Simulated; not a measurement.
## Single-point calculation, with input and output: LuFe$_{2}$B$_{2}$

The run: single-point calculation of LuFe$_{2}$B$_{2}$ (5 atoms in the cell). Method and program: DFT PBEsol, scalar-relativistic, plane waves, PAW, spin-polarised.

The structure was built on a prototype by a generator; it need not be a known phase. Figures and captions count atoms from 1; the log counts them from 0 in places.

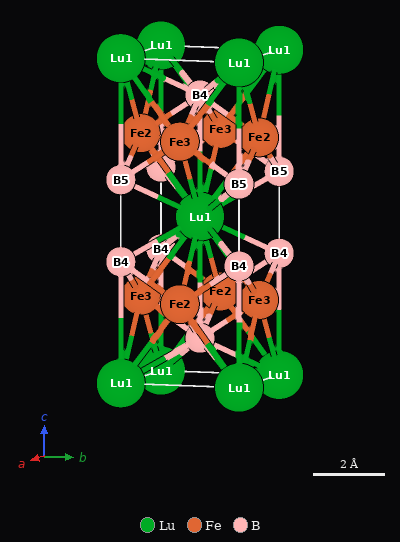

**Figure 1.** The structure (ball-and-stick view of the cell 2 times as large as that of the calculation, set on its symmetry axes, seen slightly off an axis; atoms are numbered from 1 in the order of the input). An atom can appear more than once, as a periodic image.

Input:
```yaml
crystal:
  lattice:
    - [-1.76324394, 1.76324394, 4.61760419]
    - [1.76324394, -1.76324394, 4.61760419]
    - [1.76324394, 1.76324394, -4.61760419]
  atoms:
    - { symbol: Lu, position: [0.0, 0.0, 0.0] }
    - { symbol: Fe, position: [0.75, 0.25, 0.5], spin: 2.5 }
    - { symbol: Fe, position: [0.25, 0.75, 0.5], spin: 2.5 }
    - { symbol: B, position: [0.374, 0.374, 0.0] }
    - { symbol: B, position: [0.626, 0.626, 0.0] }
basis:
  ecutwfc: 420
kpoints:
  mp_grid: { grid: [8, 8, 8] }
hamiltonian:
  xc: pbesol
scf:
  occupations: { method: gaussian, width: 0.1 }
  lower_state_search: "off"
output:
  forces: true
  stress: true
  eigenvalues: true
  populations: true
magnetization:
  spin_polarized: true
```

Hardware: 8 threads of Intel Xeon @ 2.60GHz (Ice Lake), 24 GiB of memory available, shared host.

Command:
```bash
dft run input.yaml --threads 8 --pin off --max-ram 14336MiB --backend cpu --events-out ev --progress --plain --runs-dir out
```

The program's output:
```
basis.fft_grid_basis auto: the FFT boxes are laid along the combinations [[1, 0, 1], [0, 1, 1], [0, 0, 1]] of the cell's own vectors, 3.526, 3.526 and 5.248 Å long. The dense box has 24×24×36 points. Along the cell's own vectors, as sized, it would have 36×36×36, 2.25 times as many. Of the 16 symmetry operations that the crystal satisfies within crystal.symmetry.tolerance (time reversal apart; of a slab, those that keep its plane) the dense box along the cell's own vectors carries 16, and the one as laid loses 12 of those. basis.fft_grid_basis: typed keeps the cell's own vectors: state it where this run's energies or levels are differenced outside the engine with another run's, or held beside a run that keeps those vectors.
Lu: projections on atomic orbitals take those of the free atom [Kr 4d10] 4f14 5s2 5p6 5d1 6s2, of charge +0.00 (hamiltonian.pseudopotentials.projection_atoms); the dataset's partial waves leave at most 5.1e-5 of an orbital's norm unspanned inside its sphere
Engine: dft, x86_64-unknown-linux-gnu
Pseudopotentials: kind: paw
Pseudopotential: Lu, paw, valence charge 25, recommended cutoff 420 eV (normal), Lu.paw
Pseudopotential: Fe, paw, valence charge 16, recommended cutoff 420 eV (normal), Fe.paw
Pseudopotential: B, paw, valence charge 3, recommended cutoff 420 eV (normal), B.paw
Functional definition: PBEsol
  exchange = pbesol_x
  correlation = pbesol_c
Crystal: 5 atoms, lattice volume = 57.425 Å³
Basis set: ecut = 420 eV, 1135 PW (Γ), FFT grids on a1+a3, a2+a3, a3, exchange–correlation on 48×48×72 points (8 copies of the dense FFT grid, shifted against one another)
Bands: 41, of which v1, the nominal top of the filled ones, is band 32 counted from 1 (31 counted from 0)
Symmetry: 16 space group operations
Space group: I4/mmm (ITA 139), of the structure as read, at distance tolerance 3.9e-5 Å
Magnetic group: BNS 139.531 (UNI 1191), of the structure as read, at distance tolerance 3.9e-5 Å
k-points: 59 of 512
Non-local potential: Lu, projectors of the file, l = 0: 3, l = 1: 2, l = 2: 2, l = 3: 3
Non-local potential: Fe, projectors of the file, l = 0: 3, l = 1: 2, l = 2: 3, l = 3: 1
Non-local potential: B, projectors of the file, l = 0: 2, l = 1: 2, l = 2: 1
PAW form: soft (Blöchl's): semilocal exchange-correlation on the pseudo side does not see the compensation charge
PAW frozen core: Lu, regenerated for the run's functional, and the local potential with it (the file was generated under x = pbe(κ = 0.804, μ = 0.2195149727645171), c = pbe(β = 0.06672455060314922))
PAW frozen core: Fe, regenerated for the run's functional, and the local potential with it (the file was generated under x = pbe(κ = 0.804, μ = 0.2195149727645171), c = pbe(β = 0.06672455060314922))
PAW frozen core: B, regenerated for the run's functional, and the local potential with it (the file was generated under x = pbe(κ = 0.804, μ = 0.2195149727645171), c = pbe(β = 0.06672455060314922))
PAW one-centre angular grid: Lu, 590 points (default); XC on 64 Gauss nodes
PAW one-centre angular grid: Fe, 590 points (default); XC on 64 Gauss nodes
PAW one-centre angular grid: B, 110 points (default); XC on 64 Gauss nodes
Initial density: superposition of atomic densities (chi_scale 0.1, normalization cell, long waves kept (reshape's long-wave potential 0.00 eV rms))
Starting moments: Σ|m| = 5 μB on 2 of 5 sites
Initial wavefunctions: pseudopotential atomic-orbital guess
Functional: x = pbesol(κ = 0.804, μ = 0.12345679012345678), c = pbesol(β = 0.046)
SCF iter   1: F=—  HF=-23819.957229 eV  |F-HF|=—  |Δ(HF+E_count)|=         —  Δρ=1.61e-1 (↑1.61e-1 ↓7.86e-2)  dr2=2.76e1  dr2_m=1.27e0  M=3.362 μB ∫|m|=3.849 μB  β_m=0.30  ethr=3.10e-3  ⟨swp⟩=5.5  Hψ=21514  notcnv=0
preconditioner: auto → Kerker (q_TF=auto, 2.771 Å⁻¹)  [metal: Δε(μ)=0.007 eV  Ē_g=10.697 eV  σ=0.100 eV  W_gap=0.04  n_scr=24 (ndim 8)  ℏωp=32.9 eV  f_vac=0.000  D(μ)=1.99/eV (n_scr^D=10)]
spin=Collinear: Kerker preconditioning applied to the charge; magnetization (m = ρ↑ − ρ↓) channel mixes plain (no charge-response kernel on spin).
SCF iter   2: F=—  HF=-23817.301352 eV  |F-HF|=—  |Δ(HF+E_count)|=    2.66e0  Δρ=7.28e-2 (↑2.82e-2 ↓7.28e-2)  dr2=2.43e0  dr2_m=1.17e0  M=2.660 μB ∫|m|=3.311 μB  β_m=0.30  ethr=3.10e-3  ⟨swp⟩=4.2  Hψ=12179  notcnv=0  defer=412
SCF iter   3: F=—  HF=-23817.053349 eV  |F-HF|=—  |Δ(HF+E_count)|=   2.48e-1  Δρ=4.41e-2 (↑4.41e-2 ↓3.02e-2)  dr2=6.56e-1  dr2_m=6.06e-1  M=2.710 μB ∫|m|=3.346 μB  β_m=0.30  ethr=3.10e-3  ⟨swp⟩=3.1  Hψ=9898  notcnv=0  defer=402
SCF iter   4: F=—  HF=-23817.122298 eV  |F-HF|=—  |Δ(HF+E_count)|=   6.89e-2  Δρ=5.38e-2 (↑1.54e-2 ↓5.38e-2)  dr2=1.55e0  dr2_m=4.74e-1  M=2.482 μB ∫|m|=3.143 μB  β_m=0.30  ethr=1.04e-3  ⟨swp⟩=3.7  Hψ=9630  notcnv=0  defer=400
SCF iter   5: F=—  HF=-23816.974896 eV  |F-HF|=—  |Δ(HF+E_count)|=   1.47e-1  Δρ=2.52e-2 (↑1.75e-2 ↓2.52e-2)  dr2=1.09e-1  dr2_m=2.33e-1  M=2.525 μB ∫|m|=3.153 μB  β_m=1.00  ethr=1.04e-3  ⟨swp⟩=2.8  Hψ=7858  notcnv=0  defer=412
SCF iter   6: F=—  HF=-23816.968837 eV  |F-HF|=—  |Δ(HF+E_count)|=   6.06e-3  Δρ=2.66e-3 (↑2.66e-3 ↓2.24e-3)  dr2=2.49e-3  dr2_m=1.97e-3  M=2.477 μB ∫|m|=3.123 μB  β_m=0.30  ethr=1.73e-4  ⟨swp⟩=2.5  Hψ=8946  notcnv=0  defer=412
SCF iter   7: F=—  HF=-23816.983184 eV  |F-HF|=—  |Δ(HF+E_count)|=   1.43e-2  Δρ=5.06e-3 (↑5.06e-3 ↓1.96e-3)  dr2=1.01e-2  dr2_m=4.17e-3  M=2.455 μB ∫|m|=3.085 μB  β_m=0.30  ethr=3.95e-6  ⟨swp⟩=2.6  Hψ=9803  notcnv=0  defer=402
Mixer restart at iter 7: flushing history
spin-set hold released at iteration 7 (site moments contracting): the magnetisation degrees of freedom join the quasi-Newton model from the next iteration; the mixer history was flushed
SCF iter   8: F=—  HF=-23816.992410 eV  |F-HF|=—  |Δ(HF+E_count)|=   9.23e-3  Δρ=4.04e-3 (↑4.04e-3 ↓3.92e-3)  dr2=1.21e-3  dr2_m=8.04e-3  M=2.410 μB ∫|m|=3.031 μB  β_m=0.65  ethr=3.95e-6  ⟨swp⟩=2.1  Hψ=8666  notcnv=0  defer=402
SCF iter   9: F=—  HF=-23817.010468 eV  |F-HF|=—  |Δ(HF+E_count)|=   1.81e-2  Δρ=8.63e-3 (↑8.63e-3 ↓1.70e-3)  dr2=4.93e-2  dr2_m=6.94e-3  M=2.363 μB ∫|m|=2.943 μB  β_m=0.80  ethr=1.92e-6  ⟨swp⟩=2.9  Hψ=10288  notcnv=0  defer=402
SCF iter  10: F=—  HF=-23817.015037 eV  |F-HF|=—  |Δ(HF+E_count)|=   4.57e-3  Δρ=7.20e-3 (↑2.00e-3 ↓7.20e-3)  dr2=4.79e-2  dr2_m=3.92e-3  M=2.218 μB ∫|m|=2.751 μB  β_m=0.89  ethr=1.92e-6  ⟨swp⟩=3.0  Hψ=12269  notcnv=0  defer=397
SCF iter  11: F=—  HF=-23817.013604 eV  |F-HF|=—  |Δ(HF+E_count)|=   1.43e-3  Δρ=4.38e-3 (↑1.67e-3 ↓4.38e-3)  dr2=1.99e-2  dr2_m=1.10e-3  M=2.215 μB ∫|m|=2.732 μB  β_m=0.62  ethr=1.92e-6  ⟨swp⟩=2.8  Hψ=9927  notcnv=0  defer=389
SCF iter  12: F=—  HF=-23817.011818 eV  |F-HF|=—  |Δ(HF+E_count)|=   1.79e-3  Δρ=1.30e-3 (↑4.61e-4 ↓1.30e-3)  dr2=1.86e-3  dr2_m=1.14e-4  M=2.219 μB ∫|m|=2.728 μB  β_m=0.49  ethr=1.92e-6  ⟨swp⟩=2.7  Hψ=9325  notcnv=0  defer=388
SCF iter  13: F=—  HF=-23817.011615 eV  |F-HF|=—  |Δ(HF+E_count)|=   2.03e-4  Δρ=9.37e-5 (↑7.43e-5 ↓9.37e-5)  dr2=1.26e-5  dr2_m=1.90e-6  M=2.219 μB ∫|m|=2.723 μB  β_m=0.62  ethr=1.92e-6  ⟨swp⟩=2.0  Hψ=6374  notcnv=0  defer=388
SCF iter  14: F=—  HF=-23817.011619 eV  |F-HF|=—  |Δ(HF+E_count)|=   4.31e-6  Δρ=3.99e-5 (↑3.90e-5 ↓3.99e-5)  dr2=3.16e-6  dr2_m=2.44e-7  M=2.218 μB ∫|m|=2.722 μB  β_m=0.81  ethr=1.99e-8  ⟨swp⟩=2.5  Hψ=8673  notcnv=0  defer=388
SCF iter  15: F=—  HF=-23817.011619 eV  |F-HF|=—  |Δ(HF+E_count)|=   2.72e-7  Δρ=2.36e-5 (↑2.04e-5 ↓2.36e-5)  dr2=1.51e-6  dr2_m=1.47e-8  M=2.218 μB ∫|m|=2.721 μB  β_m=0.89  ethr=5.01e-9  ⟨swp⟩=2.0  Hψ=7965  notcnv=0  defer=388
iter 16 met the thresholds in force, and the SCF goes on: an eigenvalue changes by 0.94 meV, over its tolerance of 0.50 meV (output.eigenvalues, Limitations)
SCF iter  16: F=-23817.011619 eV  HF=-23817.011619 eV  |F-HF|=5.95e-8  |Δ(HF+E_count)|=   2.12e-7  Δρ=5.63e-6 (↑3.40e-6 ↓5.63e-6)  dr2=7.34e-8  dr2_m=1.08e-9  M=2.218 μB ∫|m|=2.721 μB  β_m=0.94  ethr=1.59e-10  ⟨swp⟩=12.4  Hψ=32674  notcnv=0
iter 17 met the thresholds in force, and the SCF goes on: an eigenvalue changes by 0.61 meV, over its tolerance of 0.50 meV (output.eigenvalues, Limitations)
SCF iter  17: F=-23817.011619 eV  HF=-23817.011619 eV  |F-HF|=2.12e-8  |Δ(HF+E_count)|=   4.05e-9  Δρ=3.35e-6 (↑3.35e-6 ↓2.45e-6)  dr2=2.15e-8  dr2_m=2.06e-10  M=2.218 μB ∫|m|=2.721 μB  β_m=1.00  ethr=1.17e-10  ⟨swp⟩=3.2  Hψ=18012  notcnv=0
Mixer restart at iter 17: flushing history
SCF iter  18: F=-23817.011617 eV  HF=-23817.011619 eV  |F-HF|=2.10e-6  |Δ(HF+E_count)|=   1.87e-7  Δρ=3.48e-5 (↑2.23e-5 ↓3.48e-5)  dr2=2.18e-6  dr2_m=2.55e-8  M=2.218 μB ∫|m|=2.721 μB  β_m=1.00  ethr=3.41e-11  ⟨swp⟩=2.6  Hψ=8406  notcnv=0  κ⁻¹=1.0e0(r=1)
SCF iter  19: F=-23817.011619 eV  HF=-23817.011619 eV  |F-HF|=1.70e-9  |Δ(HF+E_count)|=   1.89e-7  Δρ=1.04e-6 (↑5.91e-7 ↓1.04e-6)  dr2=1.85e-9  dr2_m=1.85e-10  M=2.218 μB ∫|m|=2.721 μB  ethr=3.41e-11  ⟨swp⟩=3.7  Hψ=21217  notcnv=0
SCF 1 converged in 19 iterations: F = -23817.011619 eV  dr2 = 1.85e-9
  greatest PAW one-centre occupation: 1.000 electrons in one spin orbital (limit 2), on the Fe atom at site 2 (counted from 0), in its partial waves of l = 0
```

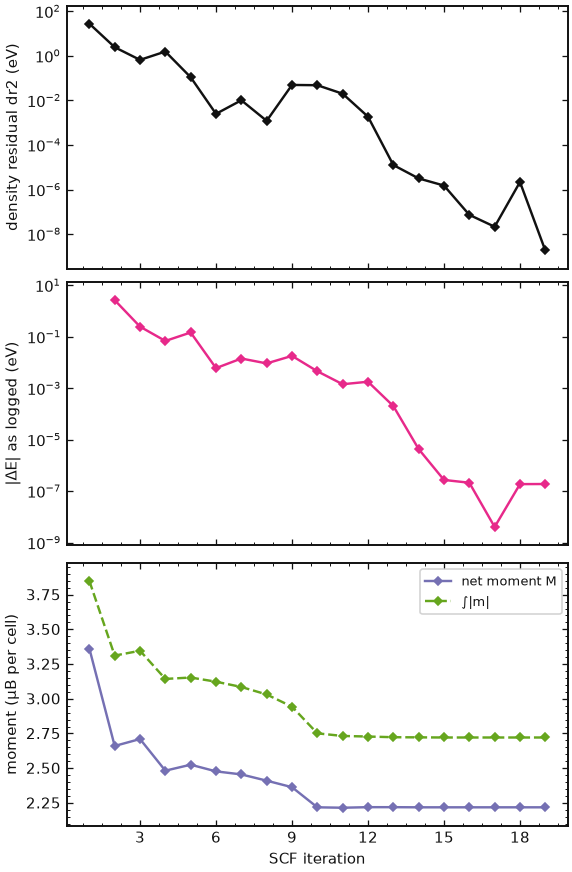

**Figure 2.** Convergence of the self-consistent field: density residual dr2, size of the energy change and magnetic moment against the SCF iteration. The residual falls unevenly and jumps up by a factor of two or more 4 times on the way down. The net moment goes from 3.4 to 2.2 μB per cell.

```
SCF converged after 19 iterations
an eigenvalue changed by more than its tolerance at an iteration that met the thresholds in force, so the SCF went on 2 times, its first undamped step at iteration 17: the last check found none over its tolerance
Magnetization: 2.2179 μB (32.6089 up, 30.3911 down)
Absolute magnetization: 2.7237 μB (∫|ρ↑−ρ↓|, with the PAW one-centre terms)
Spin contamination: 0.0816 ħ² per cell (⟨S²⟩ above its minimum at these occupations)
Per-site moments (μB) at R_I (Å): [(-0.02029977885478268, 1.135095350273646), (1.1481866345313347, 0.8672741615469137), (1.1481866345313354, 0.8672741615469137), (-0.06974726837690502, 0.867274161546914), (-0.06974726837690517, 0.8672741615469137)]
Free energy (F): -23817.011619 eV
Harris-Foulkes:  -23817.011619 eV  (|F-HF|=1.70e-9)
Internal energy: -23816.991129 eV  (E = F + TS)
E sigma→0 (E₀):  -23817.001374 eV
Entropy (-TS):   -0.020490 eV (-4.098 meV/atom)
Fermi energy:    16.592984 eV
--- Per-component energies (eV) ---
  E_band       = -336.910338
  E_kinetic    = 1222.992035
  E_local      = -11097.776613  (includes V_loc(G=0)·N_el)
  E_nonlocal   = 1032.348025
  E_hartree    = 4694.492023
  E_xc         = -518.471954
  E_vxc        = -641.666704  (∫ρ·V_xc dr)
  E_paw        = -10069.843334  (= ΣΔE_a)
  E_vpaw       = -241.792225  (= ΣTr[D̂ρ^β])
  E_aug_tail   = 0.001486  (compensation charges beyond the density's cutoff)
  E_ewald      = -9082.312790
  E_core_change = 1.579993  (= ΣΔE_core)
  E_smearing   = -0.020490  (= −TS)
  E_closure    = -0.000000  (closes the sum)
  Σ components = -23817.011619   (vs F -23817.011619, Δ=0.00e0)
--- Forces (eV/Å), atoms counted from 1 ---
  atom   1  Lu     0.00000000     0.00000000     0.00000000
  atom   2  Fe     0.00000000    -0.00000000     0.00000000
  atom   3  Fe     0.00000000    -0.00000000     0.00000000
  atom   4  B     -0.00000000     0.00000000    -0.17617476
  atom   5  B      0.00000000     0.00000000     0.17617476
  max |Σ_I F_I| component: 5.55e-17 eV/Å
--- Stress (GPa, compression-positive) ---
      -12.350557       0.000000       0.000000
        0.000000     -12.350557       0.000000
        0.000000       0.000000      -8.268837
  P = ⅓ Tr σ = -10.9900 GPa (-109.900 kbar)
--- Band table (eV; the first three rows and the last of 118) ---
  k-point 0 ↑: bands = ["-70.7376", "-70.6784", "-38.6141", "-37.0856", "-37.0856", "-36.8590", "-36.8590", "-36.7783", "-36.7221", "-9.3514", "-9.2796", "-9.2796", "6.1956", "10.1381", "10.9977", "12.3853", "12.3853", "12.4886", "12.5346", "12.5346", "12.5710", "12.6012", "13.1823", "13.1823", "13.2766", "14.1700", "15.0584", "15.0584", "15.6580", "15.9261", "16.0834", "16.3975", "16.3975", "16.9012", "17.2703", "20.4207", "20.4207", "21.9698", "22.1473", "23.8250", "23.9482"]
  k-point 1 ↑: bands = ["-70.7332", "-70.6827", "-38.6119", "-37.0904", "-37.0494", "-36.8972", "-36.8556", "-36.7741", "-36.7262", "-9.3439", "-9.3172", "-9.3112", "6.6012", "10.2088", "11.3638", "12.2762", "12.4416", "12.4855", "12.5387", "12.5388", "12.5514", "12.6071", "12.8533", "13.2665", "13.5087", "13.8712", "14.5089", "15.3951", "15.4763", "15.8729", "15.9130", "15.9782", "16.4239", "16.8837", "17.6623", "18.8259", "20.9924", "22.2226", "22.7266", "22.8823", "24.5929"]
  k-point 2 ↑: bands = ["-70.7226", "-70.6930", "-38.6065", "-37.1019", "-36.9888", "-36.9615", "-36.8475", "-36.7639", "-36.7359", "-9.4000", "-9.3867", "-9.3257", "7.6552", "10.3856", "11.5973", "12.3324", "12.4559", "12.5149", "12.5159", "12.5483", "12.5687", "12.6173", "12.7236", "13.1663", "13.5870", "13.7539", "13.8349", "15.1444", "15.4540", "15.4568", "15.6139", "15.6484", "16.2587", "16.8447", "17.8931", "17.9163", "22.2055", "22.3588", "22.4689", "23.1550", "23.6260"]
  k-point 58 ↓: bands = ["-69.3678", "-69.3061", "-38.6257", "-35.7111", "-35.7111", "-35.5240", "-35.4708", "-35.4708", "-35.4670", "-9.3879", "-9.2950", "-9.2950", "7.8146", "7.9081", "11.9051", "12.4856", "12.4910", "12.4910", "12.5271", "12.5492", "12.5674", "12.5674", "13.4913", "13.4913", "14.0620", "14.6046", "15.0134", "15.4771", "15.4771", "17.3240", "17.7284", "17.8455", "17.8455", "18.2337", "19.0862", "21.4150", "21.4150", "21.7585", "22.0366", "23.2129", "23.7292"]
--- Löwdin populations: 5 sites ---
  site symbol       q [e]    m [muB]
     0     Lu     24.6113    -0.0395
     1     Fe     15.4106     1.2443
     2     Fe     15.4106     1.2443
     3      B      3.6508    -0.1158
     4      B      3.6508    -0.1158
  spilling = 0.004217 (of n_electrons = 63.000000)
```

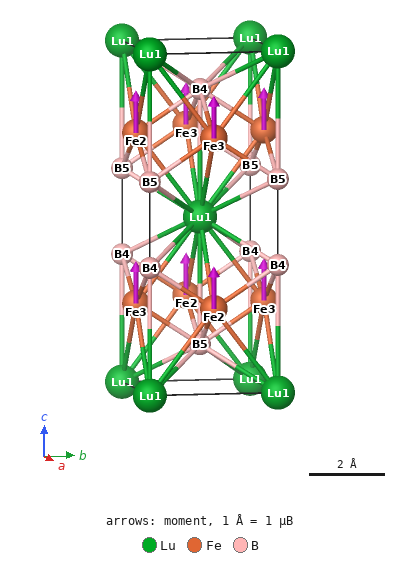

**Figure 3.** Magnetic moments of the sites as pink arrows (ball-and-stick view of the cell 2 times as large as that of the calculation, set on its symmetry axes, seen slightly off an axis; atoms are numbered from 1 in the order of the input); small moments hardly show. The run is collinear, so the axis drawn is arbitrary. Site moments: Fe2, Fe3 (1.15 μB); B4, B5 (−0.07 μB). They are counted near the atoms and needn't add up to the moment of the cell.

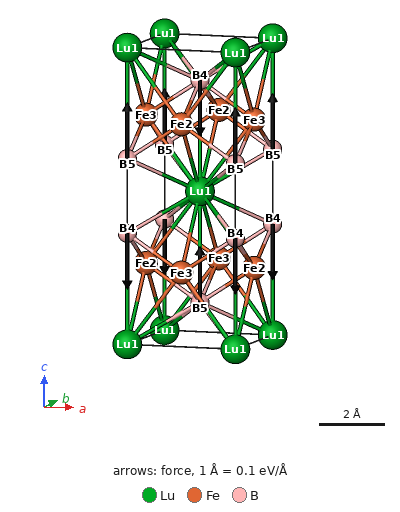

**Figure 4.** Forces on the atoms as black arrows (ball-and-stick view of the cell 2 times as large as that of the calculation, set on its symmetry axes, seen slightly off an axis; atoms are numbered from 1 in the order of the input). The largest act on B4, B5 (0.18 eV/Å). The geometry is not a stationary point of this energy.

Results in brief:

- outcome: converged
- space group (tolerance 0.01 Å): I4/mmm (139)
- electrons treated: 63
- free energy: −23817.0116 eV
- Fermi energy: 16.593 eV
- gap on the k-point mesh: none (metallic)
- net moment of the cell: 2.22 μB
- integrated absolute moment: 2.72 μB
- pressure: −10.99 GPa
- largest force (length of the vector): 0.176 eV/Å
- wall time: 5.2 s (CPU time 36 s)
- peak memory: 0.64 GiB

Remarks:

The electronic state found may not be the lowest one. The cell is under a tension of 11.0 GPa at this level, so it is not at its equilibrium volume.
